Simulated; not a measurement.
# Barriers and T(E) in SiC/ZrN, part 5 of 6

Wanted: barrier heights, local density of states and T(E) for SiC/ZrN. The semiconductor is SiC zinc blende(111), undoped, with its far face capped by hydrogen, and the metal is ZrN rock salt(111), in direct contact. After relaxation the nearest pair at the metal is N–Si at 1.75 Å, along the normal. The common net has a side of 3.097 Å, which strains the semiconductor by +0.0 % and the metal by -4.8 %, against typed lattice constants near PBE's. The first steps treat the bulk crystals alone.

PBE DFT, plane waves, PAW files (the session's first sound run).

So far. Step 4 (Relaxing the interfaces): The largest force component on a free atom ends at 0.024 eV/Å. The work functions of the outer faces are 3.47 and 7.22 eV. Step 5 (T(E) from the semiconductor into the metal, atomic …): The semiconductor's channels close between -0.70 and +0.70 eV. In the worse lead the potential repeats within 22 meV, which the program lets pass.

## Step 6: T(E) from the semiconductor into the metal, atomic planes in the barrier 10, gap between the electrodes 14.39 Å

Level of this step: PBE DFT, plane waves, PAW files; ballistic transmission by layer matching between semi-infinite leads.

System of this step: SiC/ZrN. The cell holds 49 atoms: 15 C, 15 Si, 9 N, 9 Zr and 1 H. Cell: a = 3.097 Å, b = 3.097 Å, c = 90.038 Å, α = 90.0°, β = 90.0°, γ = 120.0°. Regions: left electrode, 20 atoms (10 C and 10 Si); barrier, 10 atoms (5 C and 5 Si); right electrode, 18 atoms (9 N and 9 Zr). Vacuum lies along c.

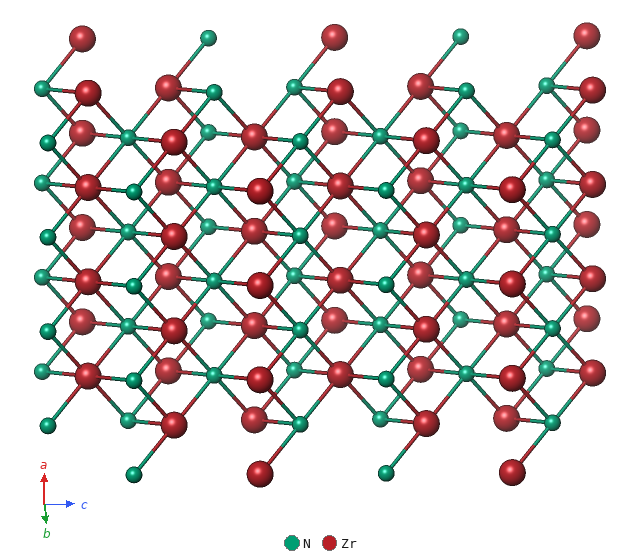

The cell of this step (carbon purple, silicon orange, nitrogen teal, zirconium red, hydrogen green). Drawn is a stretch of 18 Å of the 62 Å that the atoms span along c, seen along the normal of the ac plane, with neighbouring cells across it.

More semiconductor under the metal, by copies of a relaxed pair of planes.

Input file input.yaml:

```yaml
crystal:
  lattice:
    - [3.097, 0.0, 0.0]
    - [-1.5485, 2.6820806755, 0.0]
    - [0.0, 0.0, 90.037785529]
  atoms:
    - { symbol: C, position: [0.66666667, 0.33333333, 0.1677073676] }
    - { symbol: Si, position: [0.0, 0.0, 0.1747278572] }
    - { symbol: C, position: [0.0, 0.0, 0.195791937] }
    - { symbol: Si, position: [0.33333333, 0.66666667, 0.2028124266] }
    - { symbol: C, position: [0.33333333, 0.66666667, 0.2238765063] }
    - { symbol: Si, position: [0.66666667, 0.33333333, 0.2308969959] }
    - { symbol: C, position: [0.66666667, 0.33333333, 0.2519610757] }
    - { symbol: Si, position: [0.0, 0.0, 0.2589815652] }
    - { symbol: C, position: [0.0, 0.0, 0.280045645] }
    - { symbol: Si, position: [0.33333333, 0.66666667, 0.2870661346] }
    - { symbol: C, position: [0.33333333, 0.66666667, 0.3081302143] }
    - { symbol: Si, position: [0.66666667, 0.33333333, 0.3151507039] }
    - { symbol: C, position: [0.66666667, 0.33333333, 0.3362147837] }
    - { symbol: Si, position: [0.0, 0.0, 0.3432352733] }
    - { symbol: C, position: [0.0, 0.0, 0.364299353] }
    - { symbol: Si, position: [0.33333333, 0.66666667, 0.3713198426] }
    - { symbol: C, position: [0.33333333, 0.66666667, 0.3923839224] }
    - { symbol: Si, position: [0.66666667, 0.33333333, 0.3994044119] }
    - { symbol: C, position: [0.66666667, 0.33333333, 0.4204628075] }
    - { symbol: Si, position: [0.0, 0.0, 0.4274853047] }
    - { symbol: C, position: [0.0, 0.0, 0.4485469343] }
    - { symbol: Si, position: [0.33333333, 0.66666667, 0.4555666833] }
    - { symbol: C, position: [0.33333333, 0.66666667, 0.4766291067] }
    - { symbol: Si, position: [0.66666667, 0.33333333, 0.4836519994] }
    - { symbol: C, position: [0.66666667, 0.33333333, 0.5047313644] }
    - { symbol: Si, position: [0.0, 0.0, 0.511754257] }
    - { symbol: C, position: [0.0, 0.0, 0.532833622] }
    - { symbol: Si, position: [0.33333333, 0.66666667, 0.5398565147] }
    - { symbol: C, position: [0.33333333, 0.66666667, 0.5609358797] }
    - { symbol: Si, position: [0.66666667, 0.33333333, 0.5678577571] }
    - { symbol: "N", position: [0.66666667, 0.33333333, 0.5873272167] }
    - { symbol: Zr, position: [0.0, 0.0, 0.6008899444] }
    - { symbol: "N", position: [0.33333333, 0.66666667, 0.6148243892] }
    - { symbol: Zr, position: [0.66666667, 0.33333333, 0.6301367449] }
    - { symbol: "N", position: [0.0, 0.0, 0.6454491007] }
    - { symbol: Zr, position: [0.33333333, 0.66666667, 0.6607614564] }
    - { symbol: "N", position: [0.66666667, 0.33333333, 0.6760738122] }
    - { symbol: Zr, position: [0.0, 0.0, 0.6913861679] }
    - { symbol: "N", position: [0.33333333, 0.66666667, 0.7066985236] }
    - { symbol: Zr, position: [0.66666667, 0.33333333, 0.7220108794] }
    - { symbol: "N", position: [0.0, 0.0, 0.7373232351] }
    - { symbol: Zr, position: [0.33333333, 0.66666667, 0.7526355909] }
    - { symbol: "N", position: [0.66666667, 0.33333333, 0.7679479466] }
    - { symbol: Zr, position: [0.0, 0.0, 0.7832603024] }
    - { symbol: "N", position: [0.33333333, 0.66666667, 0.7985726581] }
    - { symbol: Zr, position: [0.66666667, 0.33333333, 0.8138850139] }
    - { symbol: "N", position: [0.0, 0.0, 0.8291973696] }
    - { symbol: Zr, position: [0.33333333, 0.66666667, 0.8445097254] }
    - { symbol: H, position: [0.66666667, 0.33333333, 0.1554902746] }
kpoints:
  mp_grid: { grid: [12, 12, 1] }
scf:
  occupations: { method: fermi_dirac, width: 0.1 }
  max_iter: 150
hamiltonian:
  xc: pbe
efield:
  axis: 3
  dipole_correction: true
output:
  transmission:
    kmesh: [18, 18]
    e_range: [-2.5, 2.5]
    de: 0.05
    leads: [[8, 10], [39, 41]]
  dos: { projected: true, e_range: [-6, 5], de: 0.05 }
  write_potential: true
  write_density: true
  volumetric_format: npy
```

The run is started by

```sh
$ dft run input.yaml --threads 4 --pin off --max-ram 12288MiB --backend cpu --events-out ev --progress --plain --runs-dir out
```

Numbers of over 12 decimals in the logs are rounded to 6 here.

The program printed:

```text
[...]
Crystal: 49 atoms, lattice volume = 747.890 Å³
Basis set: ecut = 420 eV, 14521 PW (Γ)
Bands: 186, of which v1, the nominal top of the filled ones, is band 137 counted from 1 (136 counted from 0)
Symmetry: 6 space group operations
[...]
k-points: 19 of 144 (time reversal used)
[...]
SCF iter   1: F=—  HF=-54462.136045 eV  |F-HF|=—  |Δ(HF+E_count)|=         —  Δρ=9.26e-3  dr2=9.27e1  ethr=1.77e-3  p=-0.110 e·Å  D=-2.66e-2 V/Å  ΔV_dip=2.40 eV  dr2_dipole=2.10e1  V_vac-E_F(+/−)=5.60/3.20 eV  ⟨swp⟩=8.9  Hψ=18289  notcnv=0  defer=305
[...]
SCF iter  18: F=-54461.659734 eV  HF=-54461.659734 eV  |F-HF|=2.33e-9  |Δ(HF+E_count)|=   4.16e-8  Δρ=1.34e-6  dr2=2.97e-8  ethr=3.65e-11  p=-0.045 e·Å  D=-1.10e-2 V/Å  ΔV_dip=0.99 eV  dr2_dipole=6.26e-9  V_vac-E_F(+/−)=4.50/3.51 eV  ⟨swp⟩=27.4  Hψ=18210  notcnv=0
SCF 1 converged in 18 iterations: F = -54461.659734 eV  dr2 = 2.97e-8
[...]
transmission: 231 of 2294 steps passed
transmission: 459 of 2294 steps passed
[...]
transmission: 2294 of 2294 steps passed
[...]
SCF converged after 18 iterations
Free energy (F): -54461.659734 eV
[...]
Internal energy: -54461.435148 eV  (E = F + TS)
E sigma→0 (E₀):  -54461.547441 eV
Entropy (-TS):   -0.224586 eV (-4.583 meV/atom)
Fermi energy:    8.127755 eV
Dipole field:    D = -0.011031 V/Å  (p = -0.045594 e·Å, saw-weighted, corrected)
Work function:   Φ+ = 4.4983 eV   Φ− = 3.5051 eV
[...]
--- Band table (eV; the first three rows and the last of 19) ---
  k-point 0: bands = [... 133 lower, 7.4810, 7.5665, 7.8873, 8.1604, 8.1604, 8.3459, 8.4062, 8.4062, ... 45 higher]
  k-point 1: bands = [... 133 lower, 7.4119, 7.5779, 7.7800, 8.0442, 8.2534, 8.3394, 8.4231, 8.5678, ... 45 higher]
  k-point 2: bands = [... 133 lower, 7.1796, 7.2154, 7.5321, 7.9387, 8.1612, 8.4793, 8.6648, 8.8803, ... 45 higher]
  k-point 18: bands = [... 133 lower, 8.1025, 9.0857, 9.1323, 9.1338, 9.2306, 9.2746, 9.2746, 9.5765, ... 45 higher]
--- Transmission ---
  basis      : 73 plane waves across, 62 finite elements along
  points     : 37, standing for a mesh of 18 x 18
[...]
channels       : 0.000000e0 a spin
[...]
slowest decay  : 0.1823 /Å at (0.0000, 0.0000)
[...]
channels       : 1.129630e0 a spin
[...]
slowest decay  : 0.0802 /Å at (0.2778, 0.2778)
  junction   : crystal 0 to crystal 1, 34.07 to 64.83 Å
    transmission   : 0.000000e0 a spin
[...]
```

It took 7.1 min on 4 threads of Arm Neoverse V1, shared host; peak memory 4.7 GiB; 28 min of CPU time.

Numbers from this step:

```
free energy               : -54461.6597 eV
Fermi energy              : 8.128 eV
work function, upper face : 4.498 eV
work function, lower face : 3.505 eV
dipole moment             : -0.04559 e·Å
dipole field              : -0.01103 V/Å
```

One spin. Table of transmission, zone mean by energy, zero at the Fermi level:

| energy (eV) | transmission, zone mean |
| --- | --- |
| -2.500 | 0.165 |
| -2.200 | 0.244 |
| -2.000 | 0.239 |
| -1.900 | 0.249 |
| -1.500 | 0.0863 |
| -1.000 | 0.0256 |
| -0.500 | 0 |
| 0.000 | 0 |
| 0.500 | 0 |
| 1.000 | 0.00772 |
| 1.500 | 0.0445 |
| 2.000 | 0.162 |
| 2.500 | 0.125 |

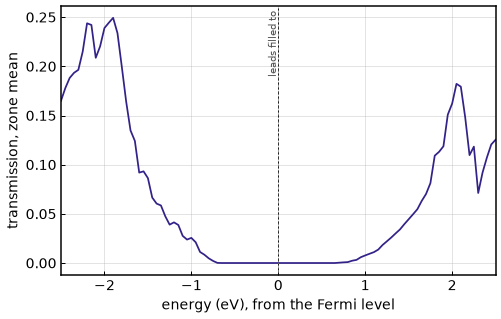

Transmission, zone mean against energy.

One spin. The open channels, zone mean by energy, zero at the Fermi level:

| energy (eV) | lower lead | upper lead |
| --- | --- | --- |
| -2.5000 | 1.65 | 0.201 |
| -2.2500 | 1.52 | 0.287 |
| -2.0000 | 1.35 | 0.417 |
| -1.7500 | 1.10 | 0.454 |
| -1.5000 | 0.75 | 0.583 |
| -1.2500 | 0.472 | 0.694 |
| -1.0000 | 0.287 | 0.772 |
| -0.7500 | 0.0648 | 0.957 |
| -0.5000 | 0 | 1.03 |
| -0.2500 | 0 | 1.05 |
| 0.0000 | 0 | 1.13 |
| 0.2500 | 0 | 1.35 |
| 0.5000 | 0 | 1.44 |
| 0.7500 | 0.00926 | 1.61 |
| 1.0000 | 0.0648 | 1.59 |
| 1.2500 | 0.120 | 1.65 |
| 1.5000 | 0.176 | 1.81 |
| 1.7500 | 0.231 | 1.65 |
| 2.0000 | 0.306 | 1.77 |
| 2.2500 | 0.361 | 1.96 |
| 2.5000 | 0.528 | 1.81 |

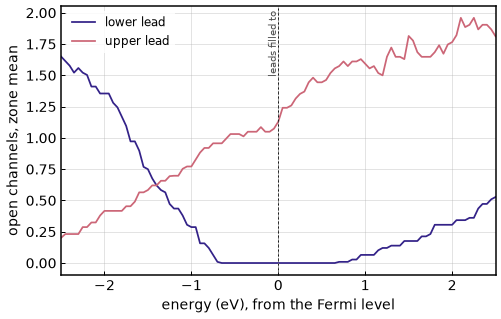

Open channels, zone mean, plotted against energy.

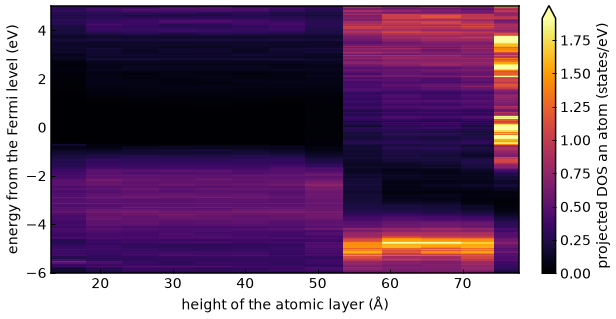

Projected DOS an atom over height of the atomic layer and energy from the Fermi level. Layers: H C Si C Si C Si C Si C Si C Si C Si C Si C Si C Si C Si C Si C Si C Si C Si N Zr N Zr N Zr N Zr N Zr N Zr N Zr N Zr N Zr; projections on atoms miss part of the total, and the computed bands can run out at the top of the range; a column is the mean of 4 neighbouring layers, the last of those left over.

The semiconductor's channels close between -0.70 and +0.70 eV. In the worse lead the potential repeats within 22 meV, which the program lets pass.

## Step 7: T(E) from the semiconductor into the metal, atomic planes in the barrier 14, gap between the electrodes 19.45 Å

System of this step: SiC/ZrN. The cell holds 53 atoms: 17 C, 17 Si, 9 N, 9 Zr and 1 H. Its edges and angles: a = 3.097 Å, b = 3.097 Å, c = 95.098 Å, α = 90.0°, β = 90.0°, γ = 120.0°. Regions: left electrode, 20 atoms (10 C and 10 Si); barrier, 14 atoms (7 C and 7 Si); right electrode, 18 atoms (9 N and 9 Zr). Vacuum lies along c.

More semiconductor under the metal, by copies of a relaxed pair of planes.

Input file input.yaml:

```yaml
crystal:
  lattice:
    - [3.097, 0.0, 0.0]
    - [-1.5485, 2.6820806755, 0.0]
    - [0.0, 0.0, 95.0983156283]
  atoms:
    - { symbol: C, position: [0.66666667, 0.33333333, 0.1587830436] }
    - { symbol: Si, position: [0.0, 0.0, 0.1654299472] }
    - { symbol: C, position: [0.0, 0.0, 0.1853731301] }
    - { symbol: Si, position: [0.33333333, 0.66666667, 0.1920200336] }
    - { symbol: C, position: [0.33333333, 0.66666667, 0.2119632165] }
    - { symbol: Si, position: [0.66666667, 0.33333333, 0.2186101201] }
    - { symbol: C, position: [0.66666667, 0.33333333, 0.2385533029] }
    - { symbol: Si, position: [0.0, 0.0, 0.2452002065] }
    - { symbol: C, position: [0.0, 0.0, 0.2651433893] }
    - { symbol: Si, position: [0.33333333, 0.66666667, 0.2717902929] }
    - { symbol: C, position: [0.33333333, 0.66666667, 0.2917334757] }
    - { symbol: Si, position: [0.66666667, 0.33333333, 0.2983803793] }
    - { symbol: C, position: [0.66666667, 0.33333333, 0.3183235621] }
    - { symbol: Si, position: [0.0, 0.0, 0.3249704657] }
    - { symbol: C, position: [0.0, 0.0, 0.3449136486] }
    - { symbol: Si, position: [0.33333333, 0.66666667, 0.3515605522] }
    - { symbol: C, position: [0.33333333, 0.66666667, 0.371503735] }
    - { symbol: Si, position: [0.66666667, 0.33333333, 0.3781506386] }
    - { symbol: C, position: [0.66666667, 0.33333333, 0.3980884397] }
    - { symbol: Si, position: [0.0, 0.0, 0.4047372441] }
    - { symbol: C, position: [0.0, 0.0, 0.4246781071] }
    - { symbol: Si, position: [0.33333333, 0.66666667, 0.4313243095] }
    - { symbol: C, position: [0.33333333, 0.66666667, 0.4512659241] }
    - { symbol: Si, position: [0.66666667, 0.33333333, 0.4579151029] }
    - { symbol: C, position: [0.66666667, 0.33333333, 0.4778727576] }
    - { symbol: Si, position: [0.0, 0.0, 0.4845219364] }
    - { symbol: C, position: [0.0, 0.0, 0.5044795911] }
    - { symbol: Si, position: [0.33333333, 0.66666667, 0.5111287699] }
    - { symbol: C, position: [0.33333333, 0.66666667, 0.5310864246] }
    - { symbol: Si, position: [0.66666667, 0.33333333, 0.5377356034] }
    - { symbol: C, position: [0.66666667, 0.33333333, 0.5576932581] }
    - { symbol: Si, position: [0.0, 0.0, 0.5643424369] }
    - { symbol: C, position: [0.0, 0.0, 0.5843000916] }
    - { symbol: Si, position: [0.33333333, 0.66666667, 0.5908536305] }
    - { symbol: "N", position: [0.33333333, 0.66666667, 0.6092870487] }
    - { symbol: Zr, position: [0.66666667, 0.33333333, 0.622128054] }
    - { symbol: "N", position: [0.0, 0.0, 0.6353209959] }
    - { symbol: Zr, position: [0.33333333, 0.66666667, 0.649818525] }
    - { symbol: "N", position: [0.66666667, 0.33333333, 0.6643160542] }
    - { symbol: Zr, position: [0.0, 0.0, 0.6788135833] }
    - { symbol: "N", position: [0.33333333, 0.66666667, 0.6933111124] }
    - { symbol: Zr, position: [0.66666667, 0.33333333, 0.7078086416] }
    - { symbol: "N", position: [0.0, 0.0, 0.7223061707] }
    - { symbol: Zr, position: [0.33333333, 0.66666667, 0.7368036999] }
    - { symbol: "N", position: [0.66666667, 0.33333333, 0.751301229] }
    - { symbol: Zr, position: [0.0, 0.0, 0.7657987582] }
    - { symbol: "N", position: [0.33333333, 0.66666667, 0.7802962873] }
    - { symbol: Zr, position: [0.66666667, 0.33333333, 0.7947938165] }
    - { symbol: "N", position: [0.0, 0.0, 0.8092913456] }
    - { symbol: Zr, position: [0.33333333, 0.66666667, 0.8237888748] }
    - { symbol: "N", position: [0.66666667, 0.33333333, 0.8382864039] }
    - { symbol: Zr, position: [0.0, 0.0, 0.8527839331] }
    - { symbol: H, position: [0.66666667, 0.33333333, 0.1472160669] }
kpoints:
  mp_grid: { grid: [12, 12, 1] }
scf:
  occupations: { method: fermi_dirac, width: 0.1 }
  max_iter: 150
hamiltonian:
  xc: pbe
efield:
  axis: 3
  dipole_correction: true
output:
  transmission:
    kmesh: [18, 18]
    e_range: [-2.5, 2.5]
    de: 0.05
    leads: [[8, 10], [43, 45]]
  dos: { projected: true, e_range: [-6, 5], de: 0.05 }
  write_potential: true
  write_density: true
  volumetric_format: npy
```

The program printed:

```text
[...]
Crystal: 53 atoms, lattice volume = 789.925 Å³
Basis set: ecut = 420 eV, 15353 PW (Γ)
Bands: 198, of which v1, the nominal top of the filled ones, is band 145 counted from 1 (144 counted from 0)
Symmetry: 6 space group operations
[...]
k-points: 19 of 144 (time reversal used)
[...]
points     : 37, standing for a mesh of 18 x 18
[...]
channels       : 0.000000e0 a spin
[...]
slowest decay  : 0.1833 /Å at (0.0000, 0.0000)
[...]
channels       : 1.129630e0 a spin
[...]
slowest decay  : 0.0802 /Å at (0.2778, 0.2778)
  junction   : crystal 0 to crystal 1, 36.59 to 69.89 Å
    transmission   : 0.000000e0 a spin
[...]
[key lines of the parts left out:]
SCF converged after 19 iterations
Free energy (F): -56235.979624 eV
Fermi energy:    8.231586 eV
Dipole field:    D = -0.010602 V/Å  (p = -0.046280 e·Å, saw-weighted, corrected)
Work function:   Φ+ = 4.5023 eV   Φ− = 3.4942 eV
```

It took 8.4 min on 4 threads; peak memory 5.2 GiB; 33 min of CPU time.

The semiconductor's channels close between -0.75 and +0.70 eV. In the worse lead the potential repeats within 22 meV, which the program lets pass.

## Step 8: Comparing the runs

Times are for 4 threads of Arm Neoverse V1, shared host. The runs compared:

| no. | gap between the electrodes (Å) | potential step in the lower lead (meV) | time | memory (GiB) |
| --- | --- | --- | --- | --- |
| 1 | 9.33 | 2.2 | 6.1 min | 4.1 |
| 2 | 14.39 | 2.2 | 7.1 min | 4.7 |
| 3 | 19.45 | 1.6 | 8.4 min | 5.2 |

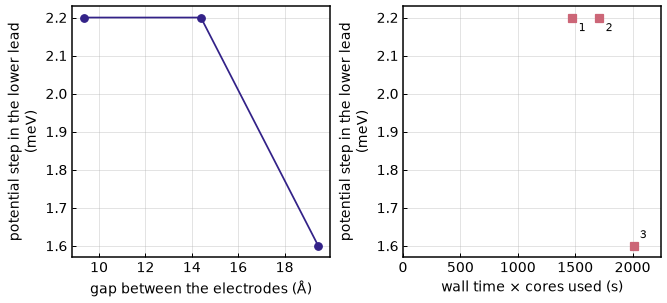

The series as plots; the last panel sets the first result against cost, with the runs numbered as in the table.

The runs together. Transmission, zone mean against energy, zero at the Fermi level:

| energy (eV) | 9.33 | 14.39 | 19.45 |
| --- | --- | --- | --- |
| -2.500 | 0.165 | 0.165 | 0.165 |
| -2.150 | 0.245 | 0.242 | 0.240 |
| -2.000 | 0.238 | 0.239 | 0.239 |
| -1.900 | 0.246 | 0.249 | 0.251 |
| -1.500 | 0.0862 | 0.0863 | 0.0861 |
| -1.000 | 0.0277 | 0.0256 | 0.0255 |
| -0.500 | 0 | 0 | 0 |
| 0.000 | 0 | 0 | 0 |
| 0.500 | 0 | 0 | 0 |
| 1.000 | 0.00780 | 0.00772 | 0.00754 |
| 1.500 | 0.0448 | 0.0445 | 0.0447 |
| 2.000 | 0.162 | 0.162 | 0.166 |
| 2.500 | 0.125 | 0.125 | 0.125 |

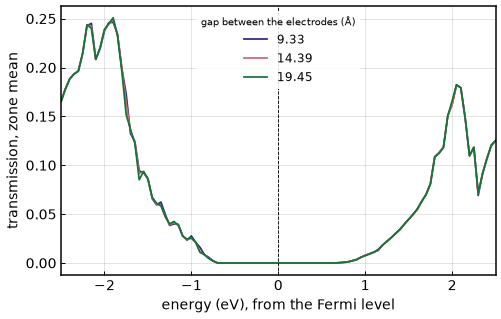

Transmission, zone mean against energy.

(Continued in part 6 of 6.)

[Logs are printed without paths, hosts, clocks, repeated set-up lines and the standing remarks that a program may print on its own settings, such as how far it seeks lower states.]

[Hosts, paths, dates, database ids (printed as entryN), source tags and the programs' standing remarks are cut or masked in the printed files.]
